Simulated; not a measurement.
# BiH: a short molecular-dynamics run

A trajectory of BiH, an element-swapped structure with 8 atoms that was not relaxed first: 60 steps of 0.5 fs under a Langevin thermostat at 900 K.

Program: an electronic-structure code. Level of theory: DFT PBE, plane waves, PAW, scalar-relativistic, no spin polarisation. These are calculated values, not measurements.

### Step 1. The structure to begin with

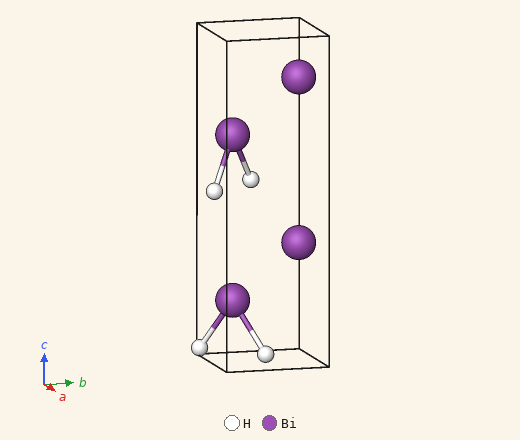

The starting structure, seen slightly off an axis (hydrogen white, bismuth purple). Each atom of the cell is drawn once.

Structure file:

```xyz
8
Lattice="3.6974 0.0000 0.0000 0.0000 3.6974 0.0000 0.0000 0.0000 11.6701" Properties=species:S:1:pos:R:3 pbc="T T T"
H     0.0000    0.0000    0.0000
H     1.8487    0.0000    5.8351
H     1.8487    1.8487    0.0000
H     0.0000    1.8487    5.8351
Bi    0.9243    0.9243    1.7855
Bi    0.9243    0.9243    7.6206
Bi    2.7730    2.7730    4.0495
Bi    2.7730    2.7730    9.8846
```

### Step 2. The run

input.yaml reads:

```yaml
crystal:
  lattice:
    - [3.697376, 0.0, 0.0]
    - [0.0, 3.697376, 0.0]
    - [0.0, 0.0, 11.670109]
  atoms:
    - { symbol: H, position: [0.0, 0.0, 0.0] }
    - { symbol: H, position: [0.5, 0.0, 0.5] }
    - { symbol: H, position: [0.5, 0.5, 0.0] }
    - { symbol: H, position: [0.0, 0.5, 0.5] }
    - { symbol: Bi, position: [0.25, 0.25, 0.153] }
    - { symbol: Bi, position: [0.25, 0.25, 0.653] }
    - { symbol: Bi, position: [0.75, 0.75, 0.347] }
    - { symbol: Bi, position: [0.75, 0.75, 0.847] }
kpoints:
  mp_grid: { grid: [4, 4, 2] }
magnetization:
  spin_polarized: false
scf:
  occupations: { method: fermi_dirac, width: 0.1 }
hamiltonian:
  pseudopotentials: { kind: paw }
  xc: pbe
basis:
  ecutwfc: 420
md:
  timestep: 0.5
  n_steps: 60
  ensemble: nvt_langevin
  temperature: 900.0
  initial_velocities: maxwell_boltzmann
  seed: 258016
```

Run with:

```console
$ dft run input.yaml --threads 2 --pin off --max-ram 2560MiB --backend cpu --events-out ev --progress --plain --runs-dir out
```

The log of the run, shortened:

```text
Warning: md: disabling space-group detection — thermal motion breaks the input geometry's symmetry, so no spatial operation reduces the k-mesh or symmetrises the density; time reversal is kept, so that k and −k are solved as one point where they differ and the mesh holds both, and exact [...]
Warning: RAYON_NUM_THREADS=2 ignored (pool sized by the plan → 2); use --threads N
[...]
Pseudopotentials: kind: paw
Pseudopotential: H, paw, valence charge 1, recommended cutoff 420 eV (normal), H.paw
Pseudopotential: Bi, paw, valence charge 15, recommended cutoff 420 eV (normal), Bi.paw
Functional definition: PBE
[...]
Crystal: 8 atoms, lattice volume = 159.537 Å³
Basis set: ecut = 420 eV, 3127 PW (Γ), exchange–correlation on 50×50×160 points (8 copies of the dense FFT grid, shifted against one another)
Bands: 40, of which v1, the nominal top of the filled ones, is band 32 counted from 1 (31 counted from 0)
Symmetry: 1 space group operations
k-points: 20 of 32 (time reversal used)
[...]
SCF iter   1: F=—  HF=-49645.889864 eV  |F-HF|=—  |Δ(HF+E_count)|=         —  Δρ=3.04e-3  dr2=2.45e-2  ethr=1.77e-3  ⟨swp⟩=6.6  Hψ=3408  notcnv=0
[...]
md step     0: t =     0.00 fs  T =   787.5 K  F+E_penalty+E_count = -49645.88331746 eV  E_kin = 0.814338 eV  (8 SCF iters)
[...]
md step     1: t =     0.50 fs  T =   781.4 K  F+E_penalty+E_count = -49645.88435425 eV  E_kin = 0.808031 eV  (7 SCF iters)
[...]
SCF iter   6: F=—  HF=-49645.884282 eV  |F-HF|=—  |Δ(HF+E_count)|=   3.92e-8  Δρ=1.96e-6  dr2=2.00e-8  ethr=1.49e-10  ⟨swp⟩=2.0  Hψ=1023  notcnv=0
```

### Step 3. The output, continued

The log, continued, shortened:

```text
SCF iter   7: F=-49645.884282 eV  HF=-49645.884282 eV  |F-HF|=5.82e-11  |Δ(HF+E_count)|=   4.59e-9  Δρ=6.33e-7  dr2=1.51e-9  ethr=1.25e-11  ⟨swp⟩=4.5  Hψ=2575  notcnv=0
[...]
md step     2: t =     1.00 fs  T =   781.2 K  F+E_penalty+E_count = -49645.88428194 eV  E_kin = 0.807778 eV  (7 SCF iters)
[...]
md step    16: t =     8.00 fs  T =   761.0 K  F+E_penalty+E_count = -49645.75853589 eV  E_kin = 0.786938 eV  (5 SCF iters)
[...]
md step    30: t =    15.00 fs  T =   747.1 K  F+E_penalty+E_count = -49645.70025076 eV  E_kin = 0.772549 eV  (7 SCF iters)
[...]
md step    44: t =    22.00 fs  T =   751.8 K  F+E_penalty+E_count = -49645.69592951 eV  E_kin = 0.777383 eV  (5 SCF iters)
[...]
md step    58: t =    29.00 fs  T =   855.4 K  F+E_penalty+E_count = -49645.71934626 eV  E_kin = 0.884575 eV  (4 SCF iters)
md step    59: t =    29.50 fs  T =   883.7 K  F+E_penalty+E_count = -49645.71993109 eV  E_kin = 0.913805 eV  (5 SCF iters)
[...]
md step    60: t =    30.00 fs  T =   885.8 K  F+E_penalty+E_count = -49645.72110084 eV  E_kin = 0.916031 eV  (7 SCF iters)
SCF converged after 7 iterations
Free energy (F): -49645.721101 eV
[...]
E sigma→0 (E₀):  -49645.661543 eV
Entropy (-TS):   -0.119116 eV (-14.889 meV/atom)
Fermi energy:    8.697904 eV
[...]
--- Forces (eV/Å), atoms counted from 1 ---
  atom   1  H     -0.10626745     0.03084460     0.01793800
  atom   2  H     -0.09656710     0.30001574     0.06197504
  atom   3  H     -0.14910463    -0.01324780     0.07564061
  atom   4  H     -0.20221941     0.00740396    -0.15483555
  atom   5  Bi     0.28394346    -0.13309749    -0.31215456
  atom   6  Bi     0.11638066    -0.16503940    -0.23870769
  atom   7  Bi    -0.00221031    -0.07442669     0.04072492
  atom   8  Bi     0.15604691     0.04754773     0.50942246
[...]
--- MD trajectory: 60 steps, t = 0.0 → 30.0 fs ---
  final state: T = 885.8 K   F+E_penalty+E_count = -49645.72110084 eV   E_kin = 0.916031 eV
```

Run time: 6.1 min. Hardware: 2 threads of Arm Neoverse N1, shared host; peak memory 0.5 GiB.

### Step 4. The trajectory

One step in 4; energies are changes from step 0; msd is the mean square displacement from the start, the centre of mass held:

| time (fs) | T (K) | potential energy change (meV/atom) | msd H (Å²) | msd Bi (Å²) |
| --- | --- | --- | --- | --- |
| 0.0 | 788 | 0.0 | 0.000 | 0.000 |
| 2.0 | 822 | 0.3 | 0.013 | 0.000 |
| 4.0 | 753 | 3.3 | 0.049 | 0.000 |
| 6.0 | 760 | 8.4 | 0.106 | 0.000 |
| 8.0 | 761 | 15.6 | 0.184 | 0.000 |
| 10.0 | 717 | 20.0 | 0.272 | 0.000 |
| 12.0 | 813 | 21.6 | 0.374 | 0.001 |
| 14.0 | 753 | 22.4 | 0.497 | 0.001 |
| 16.0 | 741 | 23.5 | 0.633 | 0.001 |
| 18.0 | 685 | 23.8 | 0.773 | 0.002 |
| 20.0 | 701 | 23.5 | 0.917 | 0.002 |
| 22.0 | 752 | 23.4 | 1.091 | 0.002 |
| 24.0 | 828 | 22.6 | 1.277 | 0.003 |
| 26.0 | 764 | 21.5 | 1.469 | 0.003 |
| 28.0 | 834 | 20.7 | 1.662 | 0.004 |
| 30.0 | 886 | 20.3 | 1.868 | 0.005 |

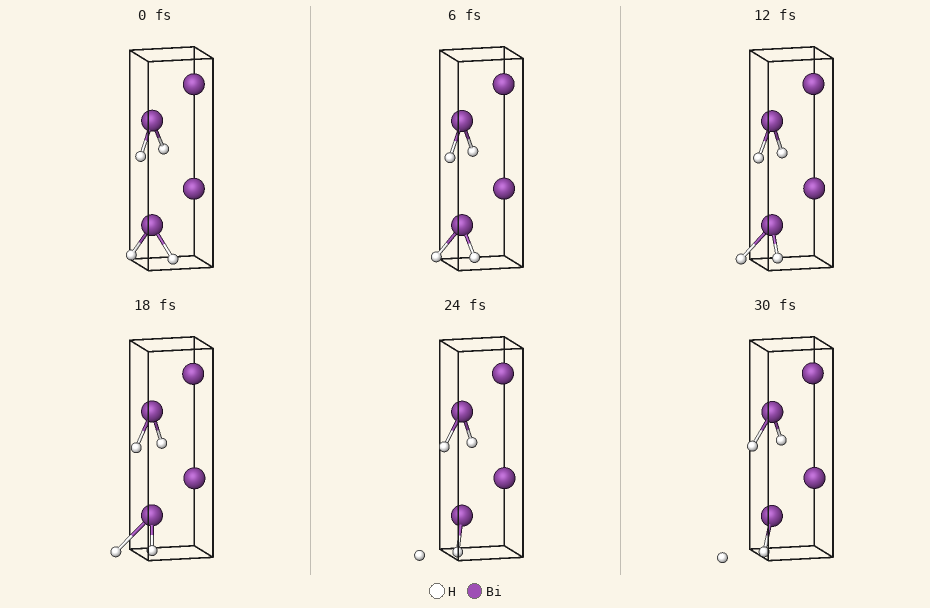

The system at six times, viewed slightly off an axis. Each atom of the cell is drawn once. Atoms are followed across the cell's faces. Sticks are the contacts of the first frame, kept unless stretched by 40 %.

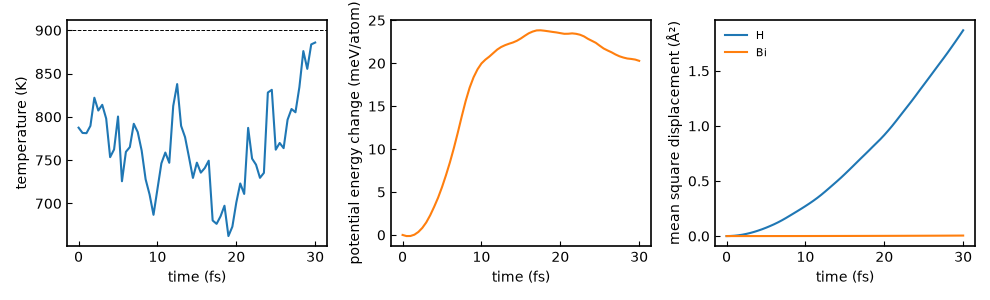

Traces against time; each panel has its own scale. The dashed line is the set temperature.

### Step 5. Snapshots as a file

Extended XYZ, with forces in eV/Å:

```xyz
8
Lattice="3.697 0.000 0.000 0.000 3.697 0.000 0.000 0.000 11.670" Properties=species:S:1:pos:R:3:forces:R:3 pbc="T T T" time_fs=4.0 T=753 dE=0.0262
H     0.093   -0.226   -0.042   -0.119    0.028    0.002
H     1.974   -0.064    5.811   -0.072    0.001   -0.098
H     1.794    1.539    0.075    0.115    0.161    0.024
H     0.055    1.813    5.748   -0.001   -0.018    0.007
Bi    0.924    0.924    1.787    0.031   -0.150   -0.850
Bi    0.918    0.923    7.611   -0.053    0.028   -0.678
Bi    2.776    2.780    4.053   -0.017   -0.002    0.994
Bi    2.773    2.767    9.888    0.115   -0.048    0.600
8
Lattice="3.697 0.000 0.000 0.000 3.697 0.000 0.000 0.000 11.670" Properties=species:S:1:pos:R:3:forces:R:3 pbc="T T T" time_fs=7.5 T=782 dE=0.1104
H     0.206   -0.412   -0.067   -0.245    0.014   -0.049
H     2.057   -0.110    5.796   -0.091    0.001   -0.136
H     1.758    1.283    0.117    0.324    0.268   -0.222
H     0.116    1.756    5.704   -0.003    0.000    0.040
Bi    0.923    0.923    1.787   -0.057   -0.265   -0.524
Bi    0.913    0.923    7.603   -0.120    0.060   -0.554
Bi    2.780    2.786    4.058   -0.027   -0.034    1.028
Bi    2.772    2.761    9.892    0.219   -0.044    0.418
8
Lattice="3.697 0.000 0.000 0.000 3.697 0.000 0.000 0.000 11.670" Properties=species:S:1:pos:R:3:forces:R:3 pbc="T T T" time_fs=11.0 T=759 dE=0.1662
H     0.270   -0.610   -0.117   -0.267   -0.016   -0.103
H     2.104   -0.169    5.803   -0.104    0.047   -0.096
H     1.779    1.046    0.103    0.349    0.210   -0.242
H     0.181    1.716    5.669   -0.019   -0.001    0.100
Bi    0.921    0.920    1.786    0.009   -0.191   -0.393
Bi    0.909    0.923    7.595   -0.184    0.068   -0.556
Bi    2.784    2.791    4.065   -0.038   -0.069    0.932
Bi    2.770    2.754    9.898    0.254   -0.048    0.358
8
Lattice="3.697 0.000 0.000 0.000 3.697 0.000 0.000 0.000 11.670" Properties=species:S:1:pos:R:3:forces:R:3 pbc="T T T" time_fs=15.0 T=747 dE=0.1831
H     0.338   -0.831   -0.186   -0.229   -0.075   -0.118
H     2.156   -0.282    5.809   -0.154    0.159    0.061
H     1.881    0.792    0.048    0.144    0.130    0.077
H     0.266    1.662    5.652   -0.043   -0.011    0.185
Bi    0.918    0.918    1.780    0.266   -0.120   -0.632
Bi    0.905    0.924    7.584   -0.231    0.078   -0.580
Bi    2.788    2.797    4.071    0.009   -0.129    0.637
Bi    2.768    2.745    9.905    0.238   -0.030    0.370
8
Lattice="3.697 0.000 0.000 0.000 3.697 0.000 0.000 0.000 11.670" Properties=species:S:1:pos:R:3:forces:R:3 pbc="T T T" time_fs=19.0 T=662 dE=0.1892
H     0.395   -1.058   -0.286   -0.148   -0.098   -0.056
H     2.150   -0.361    5.838   -0.114    0.208    0.088
H     1.973    0.575   -0.006   -0.002    0.097    0.205
H     0.359    1.644    5.670   -0.105   -0.035    0.241
Bi    0.917    0.916    1.771    0.385   -0.133   -0.654
Bi    0.904    0.926    7.576   -0.184    0.051   -0.635
Bi    2.793    2.801    4.077    0.021   -0.124    0.448
Bi    2.766    2.737    9.913    0.146    0.033    0.363
8
Lattice="3.697 0.000 0.000 0.000 3.697 0.000 0.000 0.000 11.670" Properties=species:S:1:pos:R:3:forces:R:3 pbc="T T T" time_fs=22.5 T=745 dE=0.1865
H     0.434   -1.278   -0.383   -0.069   -0.103    0.026
H     2.155   -0.426    5.875   -0.088    0.251    0.084
H     2.046    0.404   -0.034   -0.053    0.051    0.187
H     0.416    1.641    5.700   -0.139   -0.058    0.236
Bi    0.917    0.915    1.762    0.383   -0.154   -0.551
Bi    0.904    0.928    7.567   -0.108    0.019   -0.640
Bi    2.795    2.803    4.083    0.029   -0.111    0.316
Bi    2.767    2.729    9.922    0.046    0.104    0.343
8
Lattice="3.697 0.000 0.000 0.000 3.697 0.000 0.000 0.000 11.670" Properties=species:S:1:pos:R:3:forces:R:3 pbc="T T T" time_fs=26.0 T=764 dE=0.1719
H     0.458   -1.511   -0.473   -0.042   -0.080    0.055
H     2.151   -0.499    5.904   -0.091    0.290    0.085
H     2.155    0.246   -0.030   -0.103    0.008    0.126
H     0.417    1.627    5.770   -0.164   -0.050    0.100
Bi    0.920    0.914    1.753    0.345   -0.155   -0.418
Bi    0.903    0.933    7.559   -0.008   -0.054   -0.508
Bi    2.796    2.803    4.089    0.025   -0.092    0.161
Bi    2.764    2.723    9.930    0.039    0.133    0.398
8
Lattice="3.697 0.000 0.000 0.000 3.697 0.000 0.000 0.000 11.670" Properties=species:S:1:pos:R:3:forces:R:3 pbc="T T T" time_fs=30.0 T=886 dE=0.1622
H     0.451   -1.782   -0.535   -0.106    0.031    0.018
H     2.122   -0.550    5.926   -0.097    0.300    0.062
H     2.269    0.072    0.012   -0.149   -0.013    0.076
H     0.358    1.610    5.847   -0.202    0.007   -0.155
Bi    0.923    0.909    1.741    0.284   -0.133   -0.312
Bi    0.903    0.941    7.547    0.116   -0.165   -0.239
Bi    2.797    2.806    4.096   -0.002   -0.074    0.041
Bi    2.763    2.715    9.940    0.156    0.048    0.509
```

### Step 6. Results

```
                                    quantity                          value
                                      length             60 steps of 0.5 fs
            temperature, first and last step                  788 and 886 K
                    temperature, second half  mean 762 K, from 662 to 886 K
               potential energy, second half    +23 meV/atom from the start
       mean square displacement, second half             H 1.2, Bi 0.003 Å²
bonds among non-metal atoms formed or broken                              0
```

**Reading.** Against a set 900 K the second half averages 762 K, going from 747 to 886 K over that half. By the end 2 of 8 atoms (2 H) stand more than 70 % of a neighbour distance (2.21 Å) from where they began, which a hop or a large turn of a group can both give. 30 fs on 8 atoms is far too short and small for converged averages. The nuclei move classically, without zero-point motion, which matters most for hydrogen.
